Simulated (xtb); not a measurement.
# Geometry relaxation, with input and output: CH4Cl2OSi (part 3 of 4)

CH4Cl2OSi; GFN2-xTB (xtb 6.7.1). The geometry: force field.

Geometry of the input (Å):
```
O  -1.6885  0.6955  0.1046
Si -0.1823  0.4466  0.5879
Cl 0.7829  2.1887  0.1398
C  0.7187  -0.9742  -0.2249
Cl 0.4483  -0.8969  -2.0074
H  -1.8205  1.1024  -0.8120
H  -0.1355  0.3103  2.0684
H  0.2445  -1.9163  0.0940
H  1.7209  -1.0024  0.0326
```

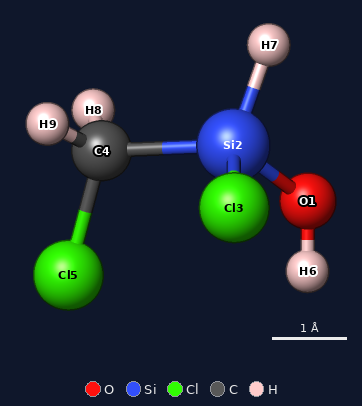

*The geometry at step 3 of the log (ball-and-stick view, seen at a tilt; atoms are numbered from 1 in the order of the input).*

Log, continued:
```
         #    Occupation            Energy/Eh            Energy/eV
      -------------------------------------------------------------
         1        2.0000           -1.0585266             -28.8040
       ...           ...                  ...                  ...
        10        2.0000           -0.4998773             -13.6024
        11        2.0000           -0.4645928             -12.6422
        12        2.0000           -0.4577188             -12.4552
        13        2.0000           -0.4401045             -11.9759
        14        2.0000           -0.4378042             -11.9133
        15        2.0000           -0.4171689             -11.3517
        16        2.0000           -0.4055055             -11.0344 (HOMO)
        17                         -0.1949326              -5.3044 (LUMO)
        18                         -0.1724926              -4.6938
        19                         -0.1475649              -4.0154
        20                         -0.1378785              -3.7519
        21                         -0.0210939              -0.5740
       ...                                ...                  ...
        39                          0.8126786              22.1141
      -------------------------------------------------------------
                  HL-Gap            0.2105729 Eh            5.7300 eV
             Fermi-level           -0.3002191 Eh           -8.1694 eV

 SCC (total)                   0 d,  0 h,  0 min,  0.008 sec
 SCC setup                      ...        0 min,  0.000 sec (  1.059%)
 Dispersion                     ...        0 min,  0.000 sec (  0.345%)
 classical contributions        ...        0 min,  0.000 sec (  0.135%)
 integral evaluation            ...        0 min,  0.002 sec ( 21.743%)
 iterations                     ...        0 min,  0.002 sec ( 28.284%)
 molecular gradient             ...        0 min,  0.003 sec ( 46.182%)
 printout                       ...        0 min,  0.000 sec (  2.062%)

         :::::::::::::::::::::::::::::::::::::::::::::::::::::
         ::                     SUMMARY                     ::
         :::::::::::::::::::::::::::::::::::::::::::::::::::::
         :: total energy             -19.162097827225 Eh    ::
         :: gradient norm              0.000442068864 Eh/a0 ::
         :: HOMO-LUMO gap              5.729980609005 eV    ::
         ::.................................................::
         :: SCC energy               -19.260432973847 Eh    ::
         :: -> isotropic ES            0.045904674023 Eh    ::
         :: -> anisotropic ES          0.000429743016 Eh    ::
         :: -> anisotropic XC          0.001767956744 Eh    ::
         :: -> dispersion             -0.006753883690 Eh    ::
         :: repulsion energy           0.098335146622 Eh    ::
         :: add. restraining           0.000000000000 Eh    ::
         :: total charge              -0.000000000000 e     ::
         :::::::::::::::::::::::::::::::::::::::::::::::::::::

           -------------------------------------------------
          |                Numerical Hessian                |
           -------------------------------------------------
step length          :   0.00500
SCC accuracy         :   0.30000
Hessian scale factor :   1.00000
frozen atoms in %    :   0.00000    0
RMS gradient         :   0.00044
estimated CPU  time      0.01 min

writing file <hessian>.

 projected vibrational frequencies (cm⁻¹)
eigval :       -0.00    -0.00    -0.00     0.00     0.00     0.00
eigval :       35.72   111.86   168.46   203.46   249.86   307.49
eigval :      492.60   595.15   634.75   686.79   743.12   748.39
eigval :      783.12   933.61  1094.76  1198.29  1434.63  2366.43
eigval :     3008.03  3011.97  3621.06
           -------------------------------------------------
          |                Property Printout                |
           -------------------------------------------------

    * Orbital Energies and Occupations

         #    Occupation            Energy/Eh            Energy/eV
      -------------------------------------------------------------
         1        2.0000           -1.0585273             -28.8040
       ...           ...                  ...                  ...
         4        2.0000           -0.6749598             -18.3666
         5        2.0000           -0.6043750             -16.4459
         6        2.0000           -0.5683153             -15.4646
         7        2.0000           -0.5192218             -14.1287
         8        2.0000           -0.5122504             -13.9390
         9        2.0000           -0.5083868             -13.8339
        10        2.0000           -0.4998779             -13.6024
        11        2.0000           -0.4645933             -12.6422
        12        2.0000           -0.4577191             -12.4552
        13        2.0000           -0.4401048             -11.9759
        14        2.0000           -0.4378045             -11.9133
        15        2.0000           -0.4171696             -11.3518
        16        2.0000           -0.4055065             -11.0344 (HOMO)
        17                         -0.1949350              -5.3045 (LUMO)
        18                         -0.1724937              -4.6938
        19                         -0.1475661              -4.0155
        20                         -0.1378810              -3.7519
        21                         -0.0210939              -0.5740
        22                         -0.0143204              -0.3897
        23                         -0.0040236              -0.1095
        24                          0.0172584               0.4696
        25                          0.0180916               0.4923
        26                          0.0186952               0.5087
        27                          0.0207926               0.5658
       ...                                ...                  ...
        39                          0.8126774              22.1141
      -------------------------------------------------------------
                  HL-Gap            0.2105715 Eh            5.7299 eV
             Fermi-level           -0.3002207 Eh           -8.1694 eV

     #   Z          covCN         q      C6AA      α(0)
     1   8 O        1.576    -0.441    21.716     6.288
     2  14 Si       3.453     0.555   101.435    19.617
     3  17 Cl       0.804    -0.212   105.730    15.730
     4   6 C        3.608    -0.078    22.556     6.860
     5  17 Cl       0.969    -0.221   106.149    15.762
     6   1 H        0.809     0.334     0.627     1.243
     7   1 H        0.922    -0.034     3.729     3.020
     8   1 H        0.925     0.048     2.344     2.394
     9   1 H        0.925     0.050     2.324     2.384

 Mol. C6AA /au·bohr⁶  :       2071.694688
 Mol. C8AA /au·bohr⁸  :      79763.917224
 Mol. α(0) /au        :         73.298305

Wiberg/Mayer (AO) data.
largest (>0.10) Wiberg bond orders for each atom

 ---------------------------------------------------------------------------
     #   Z sym  total        # sym  WBO       # sym  WBO       # sym  WBO
 ---------------------------------------------------------------------------
     1   8 O    2.231 --     2 Si   1.240     6 H    0.862
     2  14 Si   4.088 --     1 O    1.240     3 Cl   1.113     7 H    0.872
                             4 C    0.825
     3  17 Cl   1.253 --     2 Si   1.113
     4   6 C    3.894 --     8 H    0.994     9 H    0.994     5 Cl   0.959
                             2 Si   0.825
     5  17 Cl   1.004 --     4 C    0.959
     6   1 H    0.888 --     1 O    0.862
     7   1 H    0.999 --     2 Si   0.872
     8   1 H    0.998 --     4 C    0.994
     9   1 H    0.998 --     4 C    0.994
 ---------------------------------------------------------------------------

Topologies differ in total number of bonds
Writing topology from bond orders to xtbtopo.mol

molecular dipole:
                 x           y           z       tot (Debye)
 q only:       -0.424      -0.232       0.699
   full:       -0.246      -0.544       0.339       1.746
molecular quadrupole (traceless):
                xx          xy          yy          xz          yz          zz
 q only:        2.252      -2.169      -1.924       3.781      -3.061      -0.328
  q+dip:        2.148      -3.081      -1.986       3.699      -3.205      -0.162
   full:        1.674      -3.414      -1.955       4.171      -2.789       0.281

           -------------------------------------------------
          |                Geometry Summary                 |
           -------------------------------------------------

      molecular mass/u    :      131.0332777
   center of mass at/Å    :        0.2104810       0.4760320      -0.3432214
Molecule has no symmetry elements
It seems to be the C1 point group
  moments of inertia/u·Å² :        0.1474226E+03   0.3305229E+03   0.3921296E+03
rotational constants/cm⁻¹ :        0.1143490E+00   0.5100292E-01   0.4298995E-01

 * 8 selected distances

     #   Z          #   Z                                           value/Å
     1   8 O        2  14 Si                                      1.6137560
     2  14 Si       3  17 Cl                                      2.0092654 (max)
     2  14 Si       4   6 C                                       1.9173827
     4   6 C        5  17 Cl                                      1.7919560
     1   8 O        6   1 H                                       0.9560725 (min)
     2  14 Si       7   1 H                                       1.4500328
     4   6 C        8   1 H                                       1.0868220
     4   6 C        9   1 H                                       1.0867593

 * 7 distinct bonds (by element types)

   Z      Z             #   av. dist./Å        max./Å        min./Å
   1 H    6 C           2     1.0867907     1.0868220     1.0867593
   1 H    8 O           1     0.9560725     0.9560725     0.9560725
   1 H   14 Si          1     1.4500328     1.4500328     1.4500328
   6 C   14 Si          1     1.9173827     1.9173827     1.9173827
   8 O   14 Si          1     1.6137560     1.6137560     1.6137560
   6 C   17 Cl          1     1.7919560     1.7919560     1.7919560
  14 Si  17 Cl          1     2.0092654     2.0092654     2.0092654

           -------------------------------------------------
          |               Frequency Printout                |
           -------------------------------------------------
 projected vibrational frequencies (cm⁻¹)
eigval :       -0.00    -0.00    -0.00     0.00     0.00     0.00
eigval :       35.72   111.86   168.46   203.46   249.86   307.49
eigval :      492.60   595.15   634.75   686.79   743.12   748.39
eigval :      783.12   933.61  1094.76  1198.29  1434.63  2366.43
eigval :     3008.03  3011.97  3621.06
 reduced masses (amu)
   1: 28.00   2: 25.84   3: 29.87   4: 32.80   5: 23.79   6: 27.27   7: 25.98   8: 26.04
   9: 14.97  10: 16.54  11:  9.67  12: 23.13  13: 28.50  14:  7.86  15:  2.29  16: 11.56
  17:  6.05  18: 14.59  19:  4.44  20: 19.91  21:  1.65  22:  3.17  23:  1.92  24:  1.85
  25:  1.85  26:  1.69  27:  1.88
 IR intensities (km·mol⁻¹)
   1:  0.10   2:  0.02   3:  0.20   4:  0.50   5:  0.23   6:  0.25   7:  2.04   8:  3.98
   9:  8.62  10:  4.11  11:114.22  12: 51.29  13: 41.78  14: 48.84  15: 47.14  16:114.16
  17: 89.57  18:108.51  19:405.70  20:152.96  21: 14.47  22:  2.24  23: 11.44  24:219.58
  25:  7.66  26:  4.56  27: 28.52
 Raman intensities (Ä⁴*amu⁻¹)
   1:  0.00   2:  0.00   3:  0.00   4:  0.00   5:  0.00   6:  0.00   7:  0.00   8:  0.00
   9:  0.00  10:  0.00  11:  0.00  12:  0.00  13:  0.00  14:  0.00  15:  0.00  16:  0.00
  17:  0.00  18:  0.00  19:  0.00  20:  0.00  21:  0.00  22:  0.00  23:  0.00  24:  0.00
  25:  0.00  26:  0.00  27:  0.00
 output can be read by thermo (or use thermo option).
 writing <g98.out> molden fake output.
 recommended (thermochemical) frequency scaling factor: 1.0
           -------------------------------------------------
          |             Thermodynamic Functions             |
           -------------------------------------------------

c1  symmetry found (for desy threshold:  0.10E+00) used in thermo

          ...................................................
          :                      SETUP                      :
          :.................................................:
          :  # frequencies                          21      :
          :  # imaginary freq.                       0      :
          :  linear?                             false      :
          :  only rotor calc.                    false      :
          :  symmetry                               c1      :
          :  rotational number                       1      :
          :  scaling factor                  1.0000000      :
          :  rotor cutoff                   50.0000000 cm⁻¹ :
          :  imag. cutoff                  -20.0000000 cm⁻¹ :
          :.................................................:

    mode    ω/cm⁻¹     T·S(HO)/kcal·mol⁻¹    T·S(FR)/kcal·mol⁻¹   T·S(vib)
   ------------------------------------------------------------------------
       1     35.72    -1.63478 ( 20.67%)    -1.15566 ( 79.33%)    -1.25471
       2    111.86    -0.96494 ( 96.16%)    -0.81786 (  3.84%)    -0.95930
       3    168.46    -0.73124 ( 99.23%)    -0.69661 (  0.77%)    -0.73098
       4    203.46    -0.62659 ( 99.64%)    -0.64071 (  0.36%)    -0.62664
       5    249.86    -0.51627 ( 99.84%)    -0.57987 (  0.16%)    -0.51637
   ------------------------------------------------------------------------

   temp. (K)  partition function   enthalpy   heat capacity  entropy
                                   cal/mol     cal/K/mol   cal/K/mol   J/K/mol
 298.15  VIB   113.                 2927.538     17.562     17.916
         ROT  0.334E+06              888.752      2.981     28.256
         INT  0.377E+08             3816.290     20.543     46.172
         TR   0.145E+28             1481.254      4.968     40.505
         TOT                        5297.5440    25.5113    86.6774   362.6581

       T/K    H(0)-H(T)+PV         H(T)/Eh          T*S/Eh         G(T)/Eh
   ------------------------------------------------------------------------
    298.15    0.844217E-02    0.595405E-01    0.411832E-01    0.183572E-01
   ------------------------------------------------------------------------

         :::::::::::::::::::::::::::::::::::::::::::::::::::::
         ::                  THERMODYNAMIC                  ::
         :::::::::::::::::::::::::::::::::::::::::::::::::::::
         :: total free energy         -19.143740578567 Eh   ::
         ::.................................................::
         :: total energy              -19.162097827493 Eh   ::
         :: zero point energy           0.051098292384 Eh   ::
         :: G(RRHO) w/o ZPVE           -0.032741043458 Eh   ::
         :: G(RRHO) contrib.            0.018357248926 Eh   ::
         :::::::::::::::::::::::::::::::::::::::::::::::::::::

optimized geometry written to: xtbopt.xyz

           -------------------------------------------------
          | TOTAL ENERGY              -19.162097827493 Eh   |
          | TOTAL ENTHALPY            -19.102557361304 Eh   |
          | TOTAL FREE ENERGY         -19.143740578567 Eh   |
          | GRADIENT NORM               0.000441316440 Eh/α |
          | HOMO-LUMO GAP               5.729941072044 eV   |
           -------------------------------------------------

------------------------------------------------------------------------
------------------------------------------------------------------------
 total:
 *  cpu-time:     0 d,  0 h,  0 min,  0.691 sec
 * ratio c/w:     1.000 speedup
 SCF:
 *  cpu-time:     0 d,  0 h,  0 min,  0.013 sec
 * ratio c/w:     1.000 speedup
 ANC optimizer:
 *  cpu-time:     0 d,  0 h,  0 min,  0.153 sec
 * ratio c/w:     1.000 speedup
 analytical hessian:
 *  cpu-time:     0 d,  0 h,  0 min,  0.512 sec
 * ratio c/w:     1.000 speedup
```

File vibspectrum:
```
$vibrational spectrum
#  mode     symmetry     wave number   IR intensity    selection rules
#                         cm**(-1)      (km*mol⁻¹)        IR
     1                      -0.00         0.00000          -
     2                      -0.00         0.00000          -
     3                      -0.00         0.00000          -
     4                       0.00         0.00000          -
     5                       0.00         0.00000          -
     6                       0.00         0.00000          -
     7        a             35.72         2.03548         YES
     8        a            111.86         3.98079         YES
     9        a            168.46         8.61950         YES
    10        a            203.46         4.10897         YES
    11        a            249.86       114.22125         YES
    12        a            307.49        51.28611         YES
    13        a            492.60        41.78353         YES
    14        a            595.15        48.84355         YES
    15        a            634.75        47.13956         YES
    16        a            686.79       114.15809         YES
    17        a            743.12        89.57488         YES
    18        a            748.39       108.51256         YES
    19        a            783.12       405.69874         YES
    20        a            933.61       152.95917         YES
    21        a           1094.76        14.46871         YES
    22        a           1198.29         2.23610         YES
    23        a           1434.63        11.43799         YES
    24        a           2366.43       219.57802         YES
    25        a           3008.03         7.65544         YES
    26        a           3011.97         4.56185         YES
    27        a           3621.06        28.51871         YES
$end
```

File xtbopt.xyz:
```
9
 energy: -19.162097827225 gnorm: 0.000442068864 xtb: 6.7.1
O           -1.64869080577855        0.77126408954221        0.11085814397387
Si          -0.13324708345252        0.56876124526561        0.62722121930239
Cl           1.00154352681989        2.17753929637558        0.22568628463845
C            0.67297201696248       -0.94510034243459       -0.22986078472899
Cl           0.40390083584353       -0.84618776231379       -1.99873688922341
H           -1.89219586361832        0.76299128400210       -0.81364784045585
H           -0.29683463691960        0.34961246495572        2.05123233891780
H            0.23260115488439       -1.88437587446266        0.09420228967650
H            1.74845055348965       -1.00080489398468       -0.08395499021516
```

Trajectory as extended XYZ (Å, eV, eV/Å), 14 frames, from step=0 to step=13:
```
9
Properties=species:S:1:pos:R:3 step=0 energy=-521.16425
O    -1.6885    0.6955    0.1046
Si   -0.1823    0.4466    0.5879
Cl    0.7829    2.1887    0.1398
C     0.7187   -0.9742   -0.2249
Cl    0.4483   -0.8969   -2.0074
H    -1.8205    1.1024   -0.8120
H    -0.1355    0.3103    2.0684
H     0.2445   -1.9163    0.0940
H     1.7209   -1.0024    0.0326
9
Properties=species:S:1:pos:R:3 step=1 energy=-521.36956
O    -1.7002    0.6945    0.1112
Si   -0.1787    0.5091    0.6000
Cl    0.8468    2.1987    0.1281
C     0.6916   -0.9726   -0.2136
Cl    0.4799   -0.9011   -1.9988
H    -1.8535    1.0669   -0.7784
H    -0.1923    0.2948    2.0494
H     0.2506   -1.9269    0.0904
H     1.7442   -1.0097   -0.0053
9
Properties=species:S:1:pos:R:3 step=2 energy=-521.40644
O    -1.6939    0.6868    0.1153
Si   -0.1642    0.5302    0.6099
Cl    0.8824    2.1846    0.1434
C     0.6832   -0.9752   -0.2201
Cl    0.4905   -0.8892   -2.0024
H    -1.8703    1.0245   -0.7604
H    -0.2402    0.3309    2.0442
H     0.2434   -1.9186    0.0918
H     1.7576   -1.0202   -0.0387
9
Properties=species:S:1:pos:R:3 step=3 energy=-521.41430
O    -1.6877    0.6891    0.1238
Si   -0.1534    0.5415    0.6136
Cl    0.9175    2.1785    0.1427
C     0.6840   -0.9695   -0.2226
Cl    0.4865   -0.8734   -2.0018
H    -1.8897    0.9850   -0.7649
H    -0.2641    0.3325    2.0456
H     0.2375   -1.9092    0.0869
H     1.7579   -1.0207   -0.0402
9
Properties=species:S:1:pos:R:3 step=4 energy=-521.41864
O    -1.6759    0.7023    0.1351
Si   -0.1390    0.5515    0.6165
Cl    0.9536    2.1729    0.1565
C     0.6851   -0.9647   -0.2272
Cl    0.4804   -0.8519   -2.0019
H    -1.9132    0.9223   -0.7752
H    -0.2859    0.3496    2.0445
H     0.2274   -1.9013    0.0760
H     1.7559   -1.0269   -0.0413
9
Properties=species:S:1:pos:R:3 step=5 energy=-521.42109
O    -1.6740    0.7041    0.1320
Si   -0.1396    0.5496    0.6172
Cl    0.9558    2.1695    0.1546
C     0.6865   -0.9629   -0.2273
Cl    0.4775   -0.8501   -2.0013
H    -1.9131    0.9197   -0.7720
H    -0.2894    0.3492    2.0450
H     0.2288   -1.9001    0.0762
H     1.7560   -1.0252   -0.0414
```

Hardware used: one thread of Intel Xeon Platinum 8259CL (Skylake/Cascade Lake). The host was shared with other jobs.
